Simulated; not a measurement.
# KCl (001) on ZrN(001): work function and capacitance, part 4 of 5

Aim: how a film of KCl (001) changes the work function of ZrN(001), and how thick it looks to a field.

Plane-wave DFT, LDA, built-in PAW.

So far, upper work function (eV): step 2 (the bare metal) 2.69; step 3 (18 atoms, units 1) 1.85.

## 6. Film on the metal, relaxed, 20 atoms, units 2 (continued)

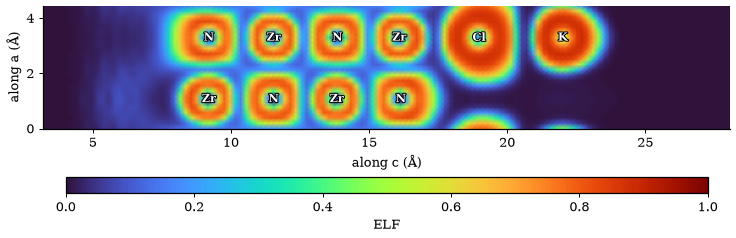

ELF in the ca plane at fractional y = 0.000, with atoms of Zr and N and Cl and K within 0.2 Å of it. It is the smooth field of the valence electrons, not physical close to the nuclei. The map starts off the cell's origin, so that atoms lie inside it. The far vacuum is left out of the map.

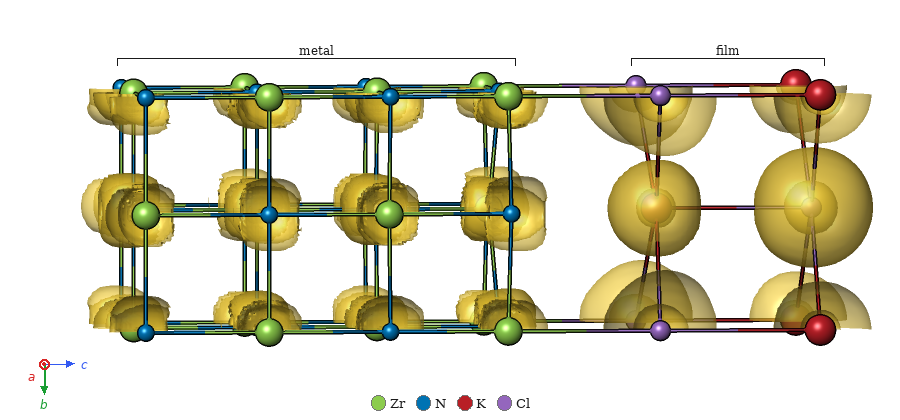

Surface of ELF = 0.8.

The relaxation took 6 steps and lowered the energy by 0.51 eV; the largest force on the free atoms ends at 0.0031 eV/Å.

The work function is now 1.69 eV, -0.99 eV from the bare metal.

## 7. Single point, 20 atoms, units 2, field 0.1 V/Å

input.yaml

```yaml
crystal:
  lattice:
    - [4.44770165, 0.0, 0.0]
    - [0.0, 4.44770165, 0.0]
    - [0.0, 0.0, 31.0864997486]
  atoms:
    - { symbol: Zr, position: [0.0, 0.5, 0.2895147435] }
    - { symbol: Zr, position: [0.5, 0.0, 0.2895147435] }
    - { symbol: "N", position: [0.0, 0.0, 0.2895147435] }
    - { symbol: "N", position: [0.5, 0.5, 0.2895147435] }
    - { symbol: Zr, position: [0.0, 0.0, 0.3649279701] }
    - { symbol: Zr, position: [0.5, 0.5, 0.3649279701] }
    - { symbol: "N", position: [0.0, 0.5, 0.3649279701] }
    - { symbol: "N", position: [0.5, 0.0, 0.3649279701] }
    - { symbol: Zr, position: [0.0, 0.5, 0.4383792355] }
    - { symbol: Zr, position: [0.5, 0.0, 0.4383792355] }
    - { symbol: "N", position: [0.0, 0.0, 0.4390783456] }
    - { symbol: "N", position: [0.5, 0.5, 0.4376841182] }
    - { symbol: Zr, position: [0.0, 0.0, 0.5111316759] }
    - { symbol: Zr, position: [0.5, 0.5, 0.5066885088] }
    - { symbol: "N", position: [0.0, 0.5, 0.513047975] }
    - { symbol: "N", position: [0.5, 0.0, 0.513047975] }
    - { symbol: K, position: [0.5, 0.5, 0.6090354046] }
    - { symbol: Cl, position: [0.0, 0.0, 0.6041060401] }
    - { symbol: K, position: [0.0, 0.0, 0.7018749991] }
    - { symbol: Cl, position: [0.5, 0.5, 0.7038775928] }
kpoints:
  mp_grid: { grid: [8, 8, 1] }
hamiltonian:
  xc: lda
scf:
  occupations: { method: fermi_dirac, width: 0.1 }
  convergence: { dr2_threshold: 1.0e-10 }
efield:
  axis: 3
  dipole_correction: true
  ramp_position: 0.97
  ramp_width: 0.06
  amplitude: 0.1
output:
  write_potential: true
  write_density: true
  volumetric_format: npy
```

Started as:

```console
dft run input.yaml --threads 4 --pin off --max-ram 12288MiB --backend cpu --events-out ev --progress --plain --runs-dir out
```

Numbers of over 12 decimals in the logs are rounded to 6 here.

The program printed:

```text
[...]
Crystal: 20 atoms, lattice volume = 614.955 Å³
Basis set: ecut = 420 eV, 12119 PW (Γ)
Bands: 104, of which v1, the nominal top of the filled ones, is band 84 counted from 1 (83 counted from 0)
Symmetry: 8 space group operations
[...]
k-points: 15 of 64
[...]
k-point 0: bands = [... 80 lower, 2.9227, 2.9227, 3.0421, 3.0421, 3.5883, 4.4259, 4.6235, 4.6235, ... 16 higher]
  k-point 1: bands = [... 80 lower, 2.8814, 3.0691, 3.2550, 3.5309, 4.2066, 4.6729, 4.8520, 4.8708, ... 16 higher]
  k-point 2: bands = [... 80 lower, 3.0128, 4.0735, 4.2143, 4.5971, 4.8174, 4.9542, 5.2814, 5.4453, ... 16 higher]
  k-point 14: bands = [... 80 lower, 6.1229, 6.6372, 6.6372, 7.2064, 7.2064, 7.3120, 7.6177, 7.6177, ... 16 higher]
[key lines of the parts left out:]
SCF converged after 22 iterations
Free energy (F): -40726.321462 eV
Fermi energy:    5.370225 eV
Dipole field:    D = 0.099427 V/Å  (p = 0.337897 e·Å, saw-weighted, corrected)
```

The job ended after 96 s (4 threads of Arm Neoverse V2, shared host; peak memory 2.1 GiB).

The dipole is 0.338 e·Å.

## 8. Atoms held, 20 atoms, units 2, field -0.1 V/Å

input.yaml: that of step 7 with these lines changed.

```diff
@@ -38,3 +38,3 @@
   ramp_width: 0.06
-  amplitude: 0.1
+  amplitude: -0.1
 output:
```

The program printed:

```text
[...]
Crystal: 20 atoms, lattice volume = 614.955 Å³
Basis set: ecut = 420 eV, 12119 PW (Γ)
Bands: 104, of which v1, the nominal top of the filled ones, is band 84 counted from 1 (83 counted from 0)
Symmetry: 8 space group operations
[...]
k-points: 15 of 64
[...]
k-point 0: bands = [... 80 lower, 2.9720, 2.9720, 3.0956, 3.0956, 3.6397, 4.4794, 4.6743, 4.6743, ... 16 higher]
  k-point 1: bands = [... 80 lower, 2.9325, 3.1224, 3.3072, 3.5833, 4.2580, 4.7237, 4.9029, 4.9244, ... 16 higher]
  k-point 2: bands = [... 80 lower, 3.0642, 4.1271, 4.2671, 4.6493, 4.8684, 5.0067, 5.3328, 5.5294, ... 16 higher]
  k-point 14: bands = [... 80 lower, 6.1786, 6.6990, 6.6990, 7.2359, 7.2359, 7.3638, 7.6718, 7.6718, ... 16 higher]
[key lines of the parts left out:]
SCF converged after 26 iterations
Free energy (F): -40726.291965 eV
Fermi energy:    5.424901 eV
Dipole field:    D = -0.014609 V/Å  (p = -0.049649 e·Å, saw-weighted, corrected)
```

It took 1.8 min on 4 threads; peak memory 2.1 GiB; 7.1 min of CPU time.

The dipole is -0.0496 e·Å.

## 9. Film on the metal, relaxed, 22 atoms, units 3

 

System of this step: 3 units of KCl (001) on ZrN(001). The cell holds 22 atoms: 8 Zr, 8 N, 3 K and 3 Cl. Cell: a = 4.448 Å, b = 4.448 Å, c = 34.231 Å, α = 90.0°, β = 90.0°, γ = 90.0°. Regions: metal, 16 atoms (8 Zr and 8 N); film, 6 atoms (3 K and 3 Cl). Vacuum lies along c.

The next thickness, treated alike, to see whether the work function has settled and what the added layers screen.

input.yaml

```yaml
crystal:
  lattice:
    - [4.44770165, 0.0, 0.0]
    - [0.0, 4.44770165, 0.0]
    - [0.0, 0.0, 34.2314997486]
  atoms:
    - { symbol: Zr, position: [0.0, 0.5, 0.2629157374] }
    - { symbol: Zr, position: [0.5, 0.0, 0.2629157374] }
    - { symbol: "N", position: [0.0, 0.0, 0.2629157374] }
    - { symbol: "N", position: [0.5, 0.5, 0.2629157374] }
    - { symbol: Zr, position: [0.0, 0.0, 0.3314004158] }
    - { symbol: Zr, position: [0.5, 0.5, 0.3314004158] }
    - { symbol: "N", position: [0.0, 0.5, 0.3314004158] }
    - { symbol: "N", position: [0.5, 0.0, 0.3314004158] }
    - { symbol: Zr, position: [0.0, 0.5, 0.3998850941] }
    - { symbol: Zr, position: [0.5, 0.0, 0.3998850941] }
    - { symbol: "N", position: [0.0, 0.0, 0.3998850941] }
    - { symbol: "N", position: [0.5, 0.5, 0.3998850941] }
    - { symbol: Zr, position: [0.0, 0.0, 0.4683697725] }
    - { symbol: Zr, position: [0.5, 0.5, 0.4683697725] }
    - { symbol: "N", position: [0.0, 0.5, 0.4683697725] }
    - { symbol: "N", position: [0.5, 0.0, 0.4683697725] }
    - { symbol: K, position: [0.5, 0.5, 0.553335375] }
    - { symbol: Cl, position: [0.0, 0.0, 0.553335375] }
    - { symbol: K, position: [0.0, 0.0, 0.6452098188] }
    - { symbol: Cl, position: [0.5, 0.5, 0.6452098188] }
    - { symbol: K, position: [0.5, 0.5, 0.7370842626] }
    - { symbol: Cl, position: [0.0, 0.0, 0.7370842626] }
kpoints:
  mp_grid: { grid: [8, 8, 1] }
hamiltonian:
  xc: lda
scf:
  occupations: { method: fermi_dirac, width: 0.1 }
  convergence: { dr2_threshold: 1.0e-09 }
efield:
  axis: 3
  dipole_correction: true
  ramp_position: 0.97
  ramp_width: 0.06
relax:
  f_tol: 0.01
  max_steps: 90
  constraints: [{ sites: [0, 1, 2, 3, 4, 5, 6, 7] }]
output:
  write_potential: true
  write_density: true
  volumetric_format: npy
```

The program printed:

```text
[...]
Crystal: 22 atoms, lattice volume = 677.169 Å³
Basis set: ecut = 420 eV, 13355 PW (Γ)
Bands: 114, of which v1, the nominal top of the filled ones, is band 92 counted from 1 (91 counted from 0)
Symmetry: 8 space group operations
[...]
k-points: 15 of 64
[...]
- { symbol: Zr, position: [0.5, 0.5, 0.460130] }
    - { symbol: N, position: [0, 0.5, 0.465916] }
    - { symbol: N, position: [0.5, 0.0, 0.465916] }
    - { symbol: K, position: [0.5, 0.5, 0.552991] }
    - { symbol: Cl, position: [0, 0.0, 0.548648] }
    - { symbol: K, position: [0, 0.0, 0.638701] }
    - { symbol: Cl, position: [0.5, 0.5, 0.639295] }
    - { symbol: K, position: [0.5, 0.5, 0.726654] }
    - { symbol: Cl, position: [0, 0.0, 0.726434] }
[key lines of the parts left out:]
SCF converged after 8 iterations
Free energy (F): -43270.562663 eV
Fermi energy:    5.431180 eV
Dipole field:    D = 0.041774 V/Å  (p = 0.156330 e·Å, saw-weighted, corrected)
Work function:   Φ+ = 1.6320 eV   Φ− = 3.0620 eV
```

Elapsed: 4.3 min, on 4 threads; peak memory 2.1 GiB; 17 min of CPU time.

The steps of the relaxation:

```csv
step,energy less that of the first step (eV),largest force component (eV/Å)
1,0.0000,3.2862
2,-0.4185,0.3352
3,-0.5159,0.1033
4,-0.5268,0.0536
5,-0.5277,0.0258
6,-0.5278,0.0034
```

The run keeps the 8 symmetry operations that it works with, so distortions that break them were not tested.

The atoms that moved most (Å):

```csv
atom,dx,dy,dz,length
Cl22,0.000,0.000,-0.365,0.365
K21,0.000,0.000,-0.357,0.357
Zr14,0.000,0.000,-0.282,0.282
K19,0.000,0.000,-0.223,0.223
Cl20,0.000,0.000,-0.202,0.202
Cl18,0.000,0.000,-0.160,0.160
Zr13,0.000,0.000,-0.143,0.143
N15,0.000,0.000,-0.084,0.084
```

The relaxed structure:

```xyz
22
Lattice="4.4477 0.0000 0.0000 0.0000 4.4477 0.0000 0.0000 0.0000 34.2315" Properties=species:S:1:pos:R:3
Zr    0.0000    2.2239    9.0000
Zr    2.2239    0.0000    9.0000
N     0.0000    0.0000    9.0000
N     2.2239    2.2239    9.0000
Zr    0.0000    0.0000   11.3443
Zr    2.2239    2.2239   11.3443
N     0.0000    2.2239   11.3443
N     2.2239    0.0000   11.3443
Zr    0.0000    2.2239   13.6278
Zr    2.2239    0.0000   13.6278
N     0.0000    0.0000   13.6500
N     2.2239    2.2239   13.6061
Zr    0.0000    0.0000   15.8903
Zr    2.2239    2.2239   15.7509
N     0.0000    2.2239   15.9490
N     2.2239    0.0000   15.9490
K     2.2239    2.2239   18.9297
Cl    0.0000    0.0000   18.7810
K     0.0000    0.0000   21.8637
Cl    2.2239    2.2239   21.8840
K     2.2239    2.2239   24.8745
Cl    0.0000    0.0000   24.8669
```

The relaxation took 6 steps and lowered the energy by 0.53 eV; the largest force on the free atoms ends at 0.0034 eV/Å.

The work function is now 1.63 eV, -1.05 eV from the bare metal.

## 10. Single point, 22 atoms, units 3, field 0.1 V/Å

input.yaml

```yaml
crystal:
  lattice:
    - [4.44770165, 0.0, 0.0]
    - [0.0, 4.44770165, 0.0]
    - [0.0, 0.0, 34.2314997486]
  atoms:
    - { symbol: Zr, position: [0.0, 0.5, 0.2629157374] }
    - { symbol: Zr, position: [0.5, 0.0, 0.2629157374] }
    - { symbol: "N", position: [0.0, 0.0, 0.2629157374] }
    - { symbol: "N", position: [0.5, 0.5, 0.2629157374] }
    - { symbol: Zr, position: [0.0, 0.0, 0.3314004158] }
    - { symbol: Zr, position: [0.5, 0.5, 0.3314004158] }
    - { symbol: "N", position: [0.0, 0.5, 0.3314004158] }
    - { symbol: "N", position: [0.5, 0.0, 0.3314004158] }
    - { symbol: Zr, position: [0.0, 0.5, 0.3981057773] }
    - { symbol: Zr, position: [0.5, 0.0, 0.3981057773] }
    - { symbol: "N", position: [0.0, 0.0, 0.3987541108] }
    - { symbol: "N", position: [0.5, 0.5, 0.3974736123] }
    - { symbol: Zr, position: [0.0, 0.0, 0.4642002139] }
    - { symbol: Zr, position: [0.5, 0.5, 0.4601300646] }
    - { symbol: "N", position: [0.0, 0.5, 0.4659159139] }
    - { symbol: "N", position: [0.5, 0.0, 0.4659159139] }
    - { symbol: K, position: [0.5, 0.5, 0.5529910931] }
    - { symbol: Cl, position: [0.0, 0.0, 0.5486476079] }
    - { symbol: K, position: [0.0, 0.0, 0.6387010719] }
    - { symbol: Cl, position: [0.5, 0.5, 0.6392947646] }
    - { symbol: K, position: [0.5, 0.5, 0.7266539449] }
    - { symbol: Cl, position: [0.0, 0.0, 0.7264344517] }
kpoints:
  mp_grid: { grid: [8, 8, 1] }
hamiltonian:
  xc: lda
scf:
  occupations: { method: fermi_dirac, width: 0.1 }
  convergence: { dr2_threshold: 1.0e-10 }
efield:
  axis: 3
  dipole_correction: true
  ramp_position: 0.97
  ramp_width: 0.06
  amplitude: 0.1
output:
  write_potential: true
  write_density: true
  volumetric_format: npy
```

The program printed:

```text
[...]
Crystal: 22 atoms, lattice volume = 677.169 Å³
Basis set: ecut = 420 eV, 13355 PW (Γ)
Bands: 114, of which v1, the nominal top of the filled ones, is band 92 counted from 1 (91 counted from 0)
Symmetry: 8 space group operations
[...]
k-points: 15 of 64
[...]
k-point 0: bands = [... 88 lower, 2.9298, 2.9298, 3.0492, 3.0492, 3.5950, 4.4323, 4.6304, 4.6304, ... 18 higher]
  k-point 1: bands = [... 88 lower, 2.8883, 3.0760, 3.2617, 3.5377, 4.2134, 4.6798, 4.8588, 4.8773, ... 18 higher]
  k-point 2: bands = [... 88 lower, 3.0200, 4.0804, 4.2210, 4.6039, 4.8240, 4.9618, 5.2882, 5.4528, ... 18 higher]
  k-point 14: bands = [... 88 lower, 6.1192, 6.6441, 6.6441, 6.9826, 6.9826, 7.3280, 7.6192, 7.6192, ... 18 higher]
[key lines of the parts left out:]
SCF converged after 27 iterations
Free energy (F): -43270.589265 eV
Fermi energy:    5.377025 eV
Dipole field:    D = 0.099846 V/Å  (p = 0.373649 e·Å, saw-weighted, corrected)
```

Wall time 2.2 min (4 threads); peak memory 2.4 GiB.

The dipole is 0.374 e·Å.

## 11. Single point, 22 atoms, units 3, field -0.1 V/Å

input.yaml: that of step 10 with these lines changed.

```diff
@@ -40,3 +40,3 @@
   ramp_width: 0.06
-  amplitude: 0.1
+  amplitude: -0.1
 output:
```

The program printed:

```text
[...]
Crystal: 22 atoms, lattice volume = 677.169 Å³
Basis set: ecut = 420 eV, 13355 PW (Γ)
Bands: 114, of which v1, the nominal top of the filled ones, is band 92 counted from 1 (91 counted from 0)
Symmetry: 8 space group operations
[...]
k-points: 15 of 64
[...]
k-point 0: bands = [... 88 lower, 2.9940, 2.9940, 3.1172, 3.1172, 3.6612, 4.5005, 4.6960, 4.6960, ... 18 higher]
  k-point 1: bands = [... 88 lower, 2.9541, 3.1440, 3.3286, 3.6048, 4.2795, 4.7454, 4.9244, 4.9455, ... 18 higher]
  k-point 2: bands = [... 88 lower, 3.0860, 4.1488, 4.2885, 4.6709, 4.8898, 5.0289, 5.3544, 5.5531, ... 18 higher]
  k-point 14: bands = [... 88 lower, 6.1890, 6.7213, 6.7213, 7.0284, 7.0284, 7.3961, 7.6878, 7.6878, ... 18 higher]
[key lines of the parts left out:]
SCF converged after 43 iterations
Free energy (F): -43270.558440 eV
Fermi energy:    5.446620 eV
Dipole field:    D = -0.019863 V/Å  (p = -0.074335 e·Å, saw-weighted, corrected)
```

Elapsed: 2.9 min, on 4 threads; peak memory 2.4 GiB.

The dipole is -0.0743 e·Å.

## 12. Film on the metal, relaxed, 26 atoms, units 5

w

System of this step: 5 units of KCl (001) on ZrN(001). The cell holds 26 atoms: 8 Zr, 8 N, 5 K and 5 Cl. Cell: a = 4.448 Å, b = 4.448 Å, c = 40.521 Å, α = 90.0°, β = 90.0°, γ = 90.0°. Regions: metal, 16 atoms (8 Zr and 8 N); film, 10 atoms (5 K and 5 Cl). Vacuum lies along c.

The next thickness, treated alike, to see whether the work function has settled and what the added layers screen.

input.yaml

```yaml
crystal:
  lattice:
    - [4.44770165, 0.0, 0.0]
    - [0.0, 4.44770165, 0.0]
    - [0.0, 0.0, 40.5214997486]
  atoms:
    - { symbol: Zr, position: [0.0, 0.5, 0.2221043164] }
    - { symbol: Zr, position: [0.5, 0.0, 0.2221043164] }
    - { symbol: "N", position: [0.0, 0.0, 0.2221043164] }
    - { symbol: "N", position: [0.5, 0.5, 0.2221043164] }
    - { symbol: Zr, position: [0.0, 0.0, 0.2799583757] }
    - { symbol: Zr, position: [0.5, 0.5, 0.2799583757] }
    - { symbol: "N", position: [0.0, 0.5, 0.2799583757] }
    - { symbol: "N", position: [0.5, 0.0, 0.2799583757] }
    - { symbol: Zr, position: [0.0, 0.5, 0.337812435] }
    - { symbol: Zr, position: [0.5, 0.0, 0.337812435] }
    - { symbol: "N", position: [0.0, 0.0, 0.337812435] }
    - { symbol: "N", position: [0.5, 0.5, 0.337812435] }
    - { symbol: Zr, position: [0.0, 0.0, 0.3956664943] }
    - { symbol: Zr, position: [0.5, 0.5, 0.3956664943] }
    - { symbol: "N", position: [0.0, 0.5, 0.3956664943] }
    - { symbol: "N", position: [0.5, 0.0, 0.3956664943] }
    - { symbol: K, position: [0.5, 0.5, 0.4674432059] }
    - { symbol: Cl, position: [0.0, 0.0, 0.4674432059] }
    - { symbol: K, position: [0.0, 0.0, 0.5450563253] }
    - { symbol: Cl, position: [0.5, 0.5, 0.5450563253] }
    - { symbol: K, position: [0.5, 0.5, 0.6226694447] }
    - { symbol: Cl, position: [0.0, 0.0, 0.6226694447] }
    - { symbol: K, position: [0.0, 0.0, 0.7002825642] }
    - { symbol: Cl, position: [0.5, 0.5, 0.7002825642] }
    - { symbol: K, position: [0.5, 0.5, 0.7778956836] }
    - { symbol: Cl, position: [0.0, 0.0, 0.7778956836] }
kpoints:
  mp_grid: { grid: [8, 8, 1] }
hamiltonian:
  xc: lda
scf:
  occupations: { method: fermi_dirac, width: 0.1 }
  convergence: { dr2_threshold: 1.0e-09 }
efield:
  axis: 3
  dipole_correction: true
  ramp_position: 0.97
  ramp_width: 0.06
relax:
  f_tol: 0.01
  max_steps: 90
  constraints: [{ sites: [0, 1, 2, 3, 4, 5, 6, 7] }]
output:
  write_potential: true
  write_density: true
  volumetric_format: npy
```

The program printed:

```text
[...]
Crystal: 26 atoms, lattice volume = 801.598 Å³
Basis set: ecut = 420 eV, 15807 PW (Γ)
Bands: 134, of which v1, the nominal top of the filled ones, is band 108 counted from 1 (107 counted from 0)
Symmetry: 8 space group operations
[...]
k-points: 15 of 64
[...]
- { symbol: Cl, position: [0, 0.0, 0.463463] }
    - { symbol: K, position: [0, 0.0, 0.539257] }
    - { symbol: Cl, position: [0.5, 0.5, 0.539803] }
    - { symbol: K, position: [0.5, 0.5, 0.614298] }
    - { symbol: Cl, position: [0, 0.0, 0.613631] }
    - { symbol: K, position: [0, 0.0, 0.688583] }
    - { symbol: Cl, position: [0.5, 0.5, 0.688398] }
    - { symbol: K, position: [0.5, 0.5, 0.762212] }
    - { symbol: Cl, position: [0, 0.0, 0.762690] }
[key lines of the parts left out:]
SCF converged after 7 iterations
Free energy (F): -48359.098334 eV
Fermi energy:    5.418237 eV
Dipole field:    D = 0.033674 V/Å  (p = 0.149172 e·Å, saw-weighted, corrected)
Work function:   Φ+ = 1.6984 eV   Φ− = 3.0628 eV
```

Run time: 8.7 min. Hardware: 4 threads; peak memory 2.7 GiB.

The steps of the relaxation:

```csv
step,energy less that of the first step (eV),largest force component (eV/Å)
1,0.0000,3.2872
2,-0.4192,0.3372
3,-0.5224,0.1084
4,-0.5495,0.0581
5,-0.5587,0.0608
6,-0.5619,0.0386
7,-0.5627,0.0262
8,-0.5628,0.0089
```

Forces are held to the 8 operations that the run works with; a distortion that breaks them can't arise in this run.

The atoms that moved most (Å):

```csv
atom,dx,dy,dz,length
K25,0.000,0.000,-0.636,0.636
Cl26,0.000,0.000,-0.616,0.616
Cl24,0.000,0.000,-0.482,0.482
K23,0.000,0.000,-0.474,0.474
Cl22,0.000,0.000,-0.366,0.366
K21,0.000,0.000,-0.339,0.339
Zr14,0.000,0.000,-0.283,0.283
K19,0.000,0.000,-0.235,0.235
```

The relaxed structure:

```xyz
26
Lattice="4.4477 0.0000 0.0000 0.0000 4.4477 0.0000 0.0000 0.0000 40.5215" Properties=species:S:1:pos:R:3
Zr    0.0000    2.2239    9.0000
Zr    2.2239    0.0000    9.0000
N     0.0000    0.0000    9.0000
N     2.2239    2.2239    9.0000
Zr    0.0000    0.0000   11.3443
Zr    2.2239    2.2239   11.3443
N     0.0000    2.2239   11.3443
N     2.2239    0.0000   11.3443
Zr    0.0000    2.2239   13.6276
Zr    2.2239    0.0000   13.6276
N     0.0000    0.0000   13.6504
N     2.2239    2.2239   13.6056
Zr    0.0000    0.0000   15.8901
Zr    2.2239    2.2239   15.7496
N     0.0000    2.2239   15.9493
N     2.2239    0.0000   15.9493
K     2.2239    2.2239   18.9227
Cl    0.0000    0.0000   18.7802
K     0.0000    0.0000   21.8515
Cl    2.2239    2.2239   21.8736
K     2.2239    2.2239   24.8923
Cl    0.0000    0.0000   24.8653
K     0.0000    0.0000   27.9024
Cl    2.2239    2.2239   27.8949
K     2.2239    2.2239   30.8860
Cl    0.0000    0.0000   30.9054
```

Running mean over 2.344 and then 3.145 Å of the planar mean; the ramp of the sawtooth is left out. Electron's electrostatic potential energy less the Fermi level against z:

```csv
z (Å),electron's electrostatic potential energy less the Fermi level (eV)
5.0,2.94
7.5,-3.18
10.0,-11.7
12.5,-12.2
15.0,-12.1
17.5,-5.73
20.0,-3.51
22.5,-3.42
25.0,-3.25
27.5,-3.25
30.0,-3.31
32.5,-0.655
35.0,1.69
```

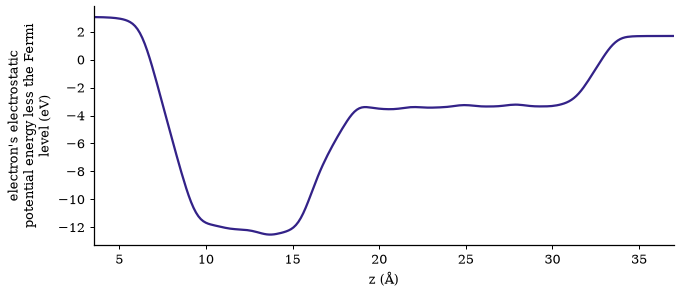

Electron's electrostatic potential energy less the Fermi level against z.

The relaxation took 8 steps and lowered the energy by 0.56 eV; the largest force on the free atoms ends at 0.0089 eV/Å.

By hand: a sheet of dipoles makes a step −p/(ε₀A) in the electron's potential. With e/ε₀ = 180.95 V·Å, p = 0.1492 e·Å and A = 19.78 Å², that is −180.95 × (0.1492) / 19.78 = -1.365 eV, and the two vacuum levels of the run differ by -1.364 eV.

The work function is now 1.70 eV, -0.99 eV from the bare metal.

[end of part 4 of 5]

[Logs are printed without paths, hosts, clocks, repeated set-up lines and the standing remarks that a program may print on its own settings, such as how far it seeks lower states.]

[Hosts, paths, dates, database ids (printed as entryN), source tags and the programs' standing remarks are cut or masked in the printed files.]

[Maps of the electrostatic potential energy from the program leave out the sawtooth potential of an applied field or a dipole correction, so their vacuum need not be flat; planar profiles and work functions include it.]
